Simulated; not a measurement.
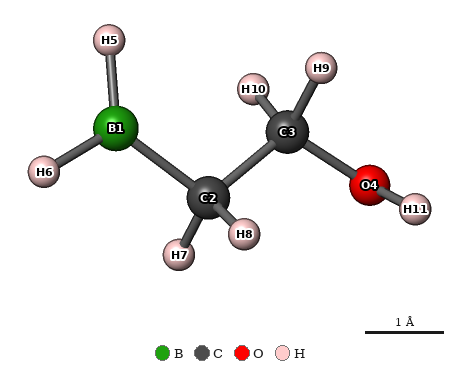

Starting structure of C2H7BO (coarse preliminary run). The picture is a ball-and-stick view, seen at a tilt.

The start comes from a force field.

Method: RKS PBE-D4/def2-SVP.

Input file:
```yaml
crystal:
  periodic: [false, false, false]
  atoms:
    - {symbol: B, position_ang: [-0.016000, 1.385500, -0.911700]}
    - {symbol: C, position_ang: [-0.574500, 0.069100, -0.261500]}
    - {symbol: C, position_ang: [0.540900, -0.683000, 0.403400]}
    - {symbol: O, position_ang: [0.175100, -1.874900, 0.960100]}
    - {symbol: H, position_ang: [1.073600, 1.744200, -0.877000]}
    - {symbol: H, position_ang: [-0.832700, 2.144400, -1.488500]}
    - {symbol: H, position_ang: [-0.992900, -0.561600, -1.049000]}
    - {symbol: H, position_ang: [-1.315300, 0.332400, 0.481700]}
    - {symbol: H, position_ang: [1.042700, -0.040700, 1.255300]}
    - {symbol: H, position_ang: [1.359800, -0.925400, -0.309200]}
    - {symbol: H, position_ang: [-0.395300, -1.647000, 1.817100]}
basis:
  gaussian: {orbitals: def2-SVP}
hamiltonian: {xc: pbe, dispersion: d4}
relax: {f_tol: 0.03, max_steps: 200}
```

What does the optimiser find from here?

The largest move after the best rigid fit is that of H11, 0.23 Å. Largest moves by element: H 0.23 Å, C 0.12 Å, B 0.08 Å, O 0.08 Å. Among the contacts that change: O4–H11 1.054 → 0.975 Å, B1–H5 1.148 → 1.220 Å, C3–H9 1.179 → 1.119 Å, C3–O4 1.365 → 1.417 Å. Bond angles that change, for instance: H7–C2–H8 111.9° → 102.2°, B1–C2–C3 109.8° → 118.5°, O4–C3–H9 107.2° → 112.0°. Over 5 accepted moves (6 points after the start) the energy falls by 0.495 eV. Largest force component: 3.1 eV/Å at the start, 0.015 eV/Å at the end. The line search rejected the trial step at point 3 of the run, counted from 0.

History of the run:

```tsv
step	E − E(0), eV	largest force component, eV/Å	note
0	0.0000	3.1360	
1	-0.4231	1.1530	
2	-0.4762	0.5704	
3	-0.4676	1.0680	rejected
4	-0.4941	0.0525	
5	-0.4948	0.0464	
6	-0.4955	0.0149
```

The structure at the end:

```xyz
11

B    -0.0692    1.4294   -0.9540
C    -0.4764    0.1163   -0.2170
C     0.6133   -0.6960    0.4846
O     0.1622   -1.9334    1.0066
H     1.0888    1.8120   -1.0000
H    -0.9211    2.0996   -1.5106
H    -1.0093   -0.5236   -0.9648
H    -1.2998    0.3841    0.4936
H     1.1001   -0.0627    1.2687
H     1.4134   -0.9483   -0.2431
H    -0.5366   -1.7345    1.6568
```

The end point in the same view:

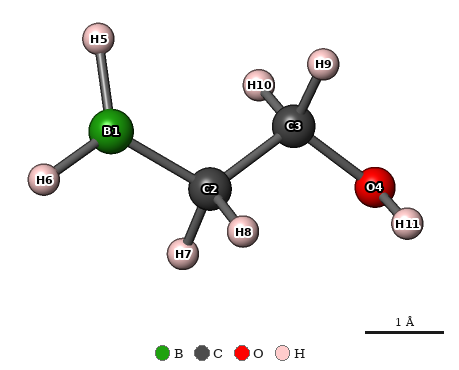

Timing: a run of the calculation behind this (11 atoms in its input) took 6 s of wall time on 2 threads of Intel Xeon 6975P-C. Command: `dft run in.yaml --threads 2 --pin off --events-out ev --progress --plain --max-ram 4352MiB`. The host was shared with other jobs. The program was a development build.
